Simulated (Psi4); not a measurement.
# C2HO (ethynyloxy radical) at U-r2SCAN/cc-pVTZ

Aim: the vertical doublet–quartet gap of C2HO (ethynyloxy radical) at U-r2SCAN/cc-pVTZ, from 2 runs. 

Program for the calculation: Psi4 1.11.

## (1) The structure to begin with

C2HO: 4 atoms, total charge 0, spin state doublet. As SMILES, `C#C[O]`. Geometry: relaxed at PBE0-D4/def2-TZVP.

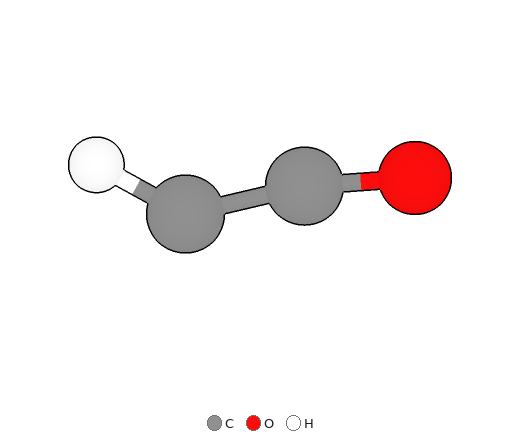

The structure, seen from a chosen angle (carbon grey, oxygen red, hydrogen white).

## (2) A single-point energy at U-r2SCAN/cc-pVTZ

c2ho.xyz

```xyz
4
C2HO
C     -0.562500     0.217400    -0.417800
C      0.342300    -0.396600     0.262400
O      1.068800    -1.106500     0.836800
H     -0.793100     1.225500    -0.701600
```

run_ase.py

```python
import numpy as np
from ase.calculators.psi4 import Psi4
from ase.io import read

a = read('c2ho.xyz')
calc = Psi4(atoms=a, method='r2scan', basis='cc-pVTZ', memory='1600MB', num_threads=1, charge=0, multiplicity=2, label='psi4-calc', reference='uks')
calc.psi4.set_options({'puream': True, 'e_convergence': 1e-09, 'd_convergence': 1e-08, 'scf_type': 'pk', 'dft_radial_points': 99, 'dft_spherical_points': 590, 'maxiter': 200})
a.calc = calc

print(f'energy: {a.get_potential_energy():.6f} eV')
```

Launch:

```sh
$ python run_ase.py
```

psi4-calc.dat:

```text
=> Loading Basis Set <=

    Name: CC-PVTZ
    Role: ORBITAL
    Keyword: BASIS

         ---------------------------------------------------------
                                   SCF
                              UKS Reference
                        1 Threads,   1525 MiB Core
         ---------------------------------------------------------

  ==> Geometry <==

    Molecular point group: c1
    Full point group: C1

    Geometry (in Angstrom), charge = 0, multiplicity = 2:

       Center              X                  Y                   Z               Mass
    ------------   -----------------  -----------------  -----------------  -----------------
         C           -0.895493815249     0.671361945168    -0.681505659740    12.000000000000
         C            0.009306184751     0.057361945168    -0.001305659740    12.000000000000
         O            0.735806184751    -0.652538054832     0.573094340260    15.994914619570
         H           -1.126093815249     1.679461945168    -0.965305659740     1.007825032230

  Running in c1 symmetry.

  Rotational constants: A =     39.76828  B =      0.36643  C =      0.36308 [cm^-1]
  Rotational constants: A = 1192222.94123  B =  10985.22690  C =  10884.93237 [MHz]
  Nuclear repulsion =   52.604309608544852

[... 72 lines left out ...]
    Weights Tolerance      =       1.00E-15
[... 49 lines left out ...]
   @UKS iter SAD:  -151.40814539585179   -1.51408e+02   0.00000e+00
[... 1 line left out ...]
   @UKS iter   2:  -151.77505614338031   -1.49560e-02   4.87627e-03 ADIIS/DIIS
[... 1 line left out ...]
   @UKS iter   4:  -151.90427933244916   -1.97012e-02   6.63817e-04 ADIIS/DIIS
[... 1 line left out ...]
   @UKS iter   6:  -151.90623719586586   -5.90606e-04   4.90917e-05 DIIS
[... 1 line left out ...]
   @UKS iter   8:  -151.90625905236271   -2.49794e-06   5.38159e-06 DIIS
[... 1 line left out ...]
   @UKS iter  10:  -151.90625957328029   -6.82134e-08   7.39766e-07 DIIS
[... 1 line left out ...]
   @UKS iter  12:  -151.90625958064905   -3.56295e-10   4.17205e-08 DIIS
[... 1 line left out ...]
   @UKS iter  14:  -151.90625958068199   -5.28644e-12   5.30938e-09 DIIS
[... 9 lines left out ...]
   @Spin Contamination Metric:   9.602580949E-03
[... 1 line left out ...]
   @S^2 Observed:                7.596025809E-01
[... 1 line left out ...]
   @S   Observed:                5.000000000E-01
[... 35 lines left out ...]
    Final Occupation by Irrep:
              A
    DOCC [    10 ]
    SOCC [     1 ]
    NA   [    11 ]
    NB   [    10 ]

  @UKS Final Energy:  -151.90625958068199

   => Energetics <=

    Nuclear Repulsion Energy =             52.6043096085448525
    One-Electron Energy =                -309.5569788329798939
    Two-Electron Energy =                 124.6798017927718547
    DFT Exchange-Correlation Energy =     -19.6333921490188033
    Empirical Dispersion Energy =           0.0000000000000000
    VV10 Nonlocal Energy =                  0.0000000000000000
    Total Energy =                       -151.9062595806819900

  UHF NO Occupations:
  HONO-2 :    9  A 1.9982303
  HONO-1 :   10  A 1.9975555
  HONO-0 :   11  A 1.0000000
  LUNO+0 :   12  A 0.0024445
  LUNO+1 :   13  A 0.0017697
  LUNO+2 :   14  A 0.0003411
  LUNO+3 :   15  A 0.0001278

Computation Completed

Properties will be evaluated at   0.000000,   0.000000,   0.000000 [a0]

Properties computed using the SCF density matrix

 Multipole Moments:

 ------------------------------------------------------------------------------------
     Multipole            Electronic (a.u.)      Nuclear  (a.u.)        Total (a.u.)
 ------------------------------------------------------------------------------------

 L = 1.  Multiply by 2.5417464519 to convert [e a0] to [Debye]
 Dipole X            :          0.9707109           -1.0521430           -0.0814321
 Dipole Y            :         -0.9692384            1.5713089            0.6020704
 Dipole Z            :          0.7700031           -0.9021909           -0.1321877
 Magnitude           :                                                    0.6217665

 ------------------------------------------------------------------------------------

	total time  =         38 seconds =       0.63 minutes
```

The script printed:

```text
energy: -4133.579869 eV
```

It took 40 s on 1 thread of Intel Xeon Platinum 8488C (Sapphire Rapids), shared host; peak memory 0.72 GiB.

## (3) The quartet: energy and gradient at U-r2SCAN/cc-pVTZ

job.py

```python
import psi4

psi4.set_memory(1600000000)
psi4.set_num_threads(1)
psi4.core.set_output_file('run.log', False)

m = psi4.geometry("""
0 4
C     -0.562500     0.217400    -0.417800
C      0.342300    -0.396600     0.262400
O      1.068800    -1.106500     0.836800
H     -0.793100     1.225500    -0.701600
symmetry c1
no_reorient
no_com
""")

options = {'basis': 'cc-pVTZ', 'reference': 'uks', 'puream': True, 'e_convergence': 1e-09, 'd_convergence': 1e-08, 'scf_type': 'pk', 'dft_radial_points': 99, 'dft_spherical_points': 590, 'maxiter': 200}
psi4.set_options(options)

result, w = psi4.gradient("R2SCAN", return_wfn=True)
psi4.oeprop(w, "LOWDIN_CHARGES", "WIBERG_LOWDIN_INDICES", "MULLIKEN_CHARGES")
print('gradient / Eh bohr^-1')
print(result.np.round(6))
print(f'energy = {w.energy():.10f} Eh')
```

Launch:

```sh
$ python job.py
```

run.log (excerpt; [...] marks lines left out):

```text
[...]
  Running in c1 symmetry.
[...]
  Nuclear repulsion =   52.604309608544838
[...]
   @UKS iter   2:  -151.61919982897675   -1.24217e-02   4.62019e-03 DIIS/ADIIS
[...]
   @UKS iter  11:  -151.73894929216692   -2.76751e-09   1.69399e-07 DIIS
[...]
   @S^2 Observed:                3.764810887E+00
[...]
```

Standard output:

```text
gradient / Eh bohr^-1
[[ 0.096324 -0.004665  0.064541]
 [-0.046161 -0.017323 -0.028391]
 [-0.046346  0.057281 -0.038196]
 [-0.003856 -0.035332  0.002025]]
energy = -151.7389492924 Eh
```

Run time: 48 s. Hardware: 1 thread of Intel Xeon Platinum 8488C (Sapphire Rapids), shared host; peak memory 0.7 GiB.

## (4) Results

At U-r2SCAN/cc-pVTZ:

| quantity | value |
| --- | --- |
| doublet: total energy | -151.90626 Eh |
| doublet: dipole moment | 1.58 D |
| doublet: HOMO energy (highest over α and β) | -6.45 eV |
| doublet: LUMO energy (lowest over α and β) | -5.08 eV |
| doublet: ⟨S²⟩ | 0.760 |
| quartet: total energy | -151.73895 Eh |
| quartet: dipole moment | 1.45 D |
| quartet: HOMO energy (highest over α and β) | -1.76 eV |
| quartet: ⟨S²⟩ | 3.765 |
| quartet: largest force on an atom | 5.967 eV/Å |
| vertical energy of the quartet above the doublet | 4.553 eV |

**Reading.** At this shape the quartet lies 4.55 eV (105 kcal/mol) above the doublet. Mulliken charges (quartet) run from -0.10 on O3 to +0.09 on H4; they depend strongly on the basis.
